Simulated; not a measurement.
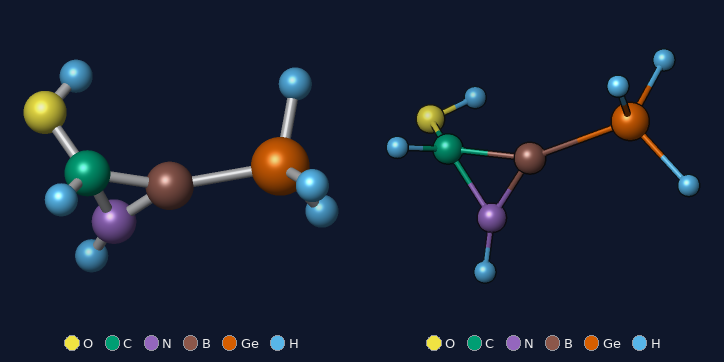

The same structure drawn twice, from different directions.

The computed structure is the end point of a PBE0-D4/def2-TZVP optimisation. No frequency run is at hand to confirm it as a minimum.

> Give the formula.

CH₆BGeNO, 11 atoms: 1 carbon, 6 hydrogen, 1 boron, 1 germanium, 1 nitrogen and 1 oxygen.

> Count the bonded pairs by element.

3 Ge–H, 1 C–O, 1 C–N, 1 B–N, 1 B–Ge, 1 C–B, 1 O–H, 1 C–H, 1 N–H.

> What is the point group of this geometry?

C1.

The parts below concern this one geometry. Atoms keep their numbers from picture to picture.

Levels of theory compared

No frequency run is at hand to confirm it as a minimum. Program: an electronic-structure code.

Compare HOMO energy (eV), HOMO–LUMO gap (eV) at these levels: B3LYP-D4/def2-TZVPP; PBE-D4/def2-TZVPP; PBE0-D4/def2-TZVPP; r2SCAN-D4/def2-TZVPP; ωB97M-V/def2-TZVPP; ωB97X-V/def2-TZVPP.

| level | HOMO energy (eV) | HOMO–LUMO gap (eV) |
| --- | --- | --- |
| B3LYP-D4/def2-TZVPP | −6.96 | 6.01 |
| PBE-D4/def2-TZVPP | −5.83 | 4.18 |
| PBE0-D4/def2-TZVPP | −7.16 | 6.42 |
| r2SCAN-D4/def2-TZVPP | −6.07 | 4.65 |
| ωB97M-V/def2-TZVPP | −9.39 | 10.57 |
| ωB97X-V/def2-TZVPP | −9.50 | 10.89 |

Charges

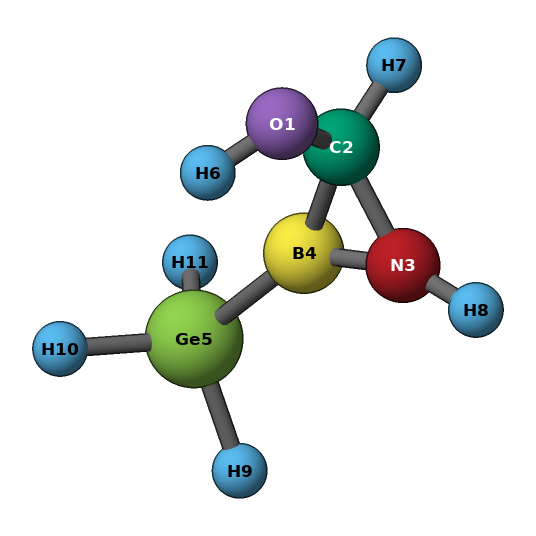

The questions are on Mulliken charges. No frequency run is at hand to confirm it as a minimum. Method: RKS r2SCAN-D4/def2-TZVPP.

> Which atom carries the highest charge (most positive or least negative)?

H6 (0.21 e).

> And the lowest?

O1 (−0.36 e).

List the Mulliken charges.

```json
{"atom": "O1", "value (e)": "−0.36"}
{"atom": "C2", "value (e)": "0.16"}
{"atom": "N3", "value (e)": "−0.13"}
{"atom": "B4", "value (e)": "−0.07"}
{"atom": "Ge5", "value (e)": "0.02"}
{"atom": "H6", "value (e)": "0.21"}
{"atom": "H7", "value (e)": "0.06"}
{"atom": "H8", "value (e)": "0.18"}
{"atom": "H9", "value (e)": "−0.02"}
{"atom": "H10", "value (e)": "−0.02"}
{"atom": "H11", "value (e)": "−0.02"}
```

Dipole moment

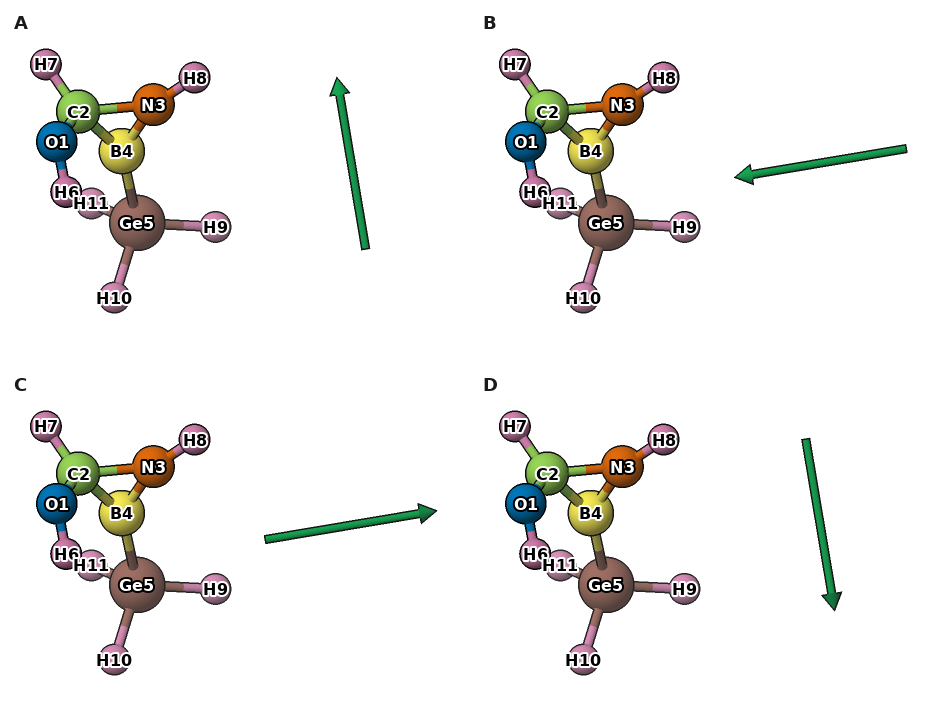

The same molecule four times, each with an arrow. No frequency run is at hand to confirm it as a minimum. Method: RKS r2SCAN-D4/def2-TZVPP.

> Which arrow points along the dipole moment, from the negative to the positive end?

C. The dipole moment is 1.36 D; it points from the side of O1, H6, H7 to the side of H8, H9 (the outermost atoms at the two ends).

Mulliken values depend strongly on the basis set and can even reverse the polarity of a bond.

Wall time of the runs with 11 atoms in the input: PBE-D4/def2-TZVPP single point, 2.4 s; PBE0-D4/def2-TZVPP single point, 2.8 s; B3LYP-D4/def2-TZVPP single point, 4.4 s; r2SCAN-D4/def2-TZVPP single point, 4.4 s; wB97X-V/def2-TZVPP single point, 7.5 s; wB97M-V/def2-TZVPP single point, 11 s; PBE0-D4/def2-TZVP relaxation, 42 s. They ran on 4 threads of Arm Neoverse V2. Launch command: `dft run in.yaml --threads 4 --pin off --events-out ev --progress --plain --max-ram 10444MiB`. This isn't a like-for-like benchmark. The hosts were shared with other jobs. The program was a development build.
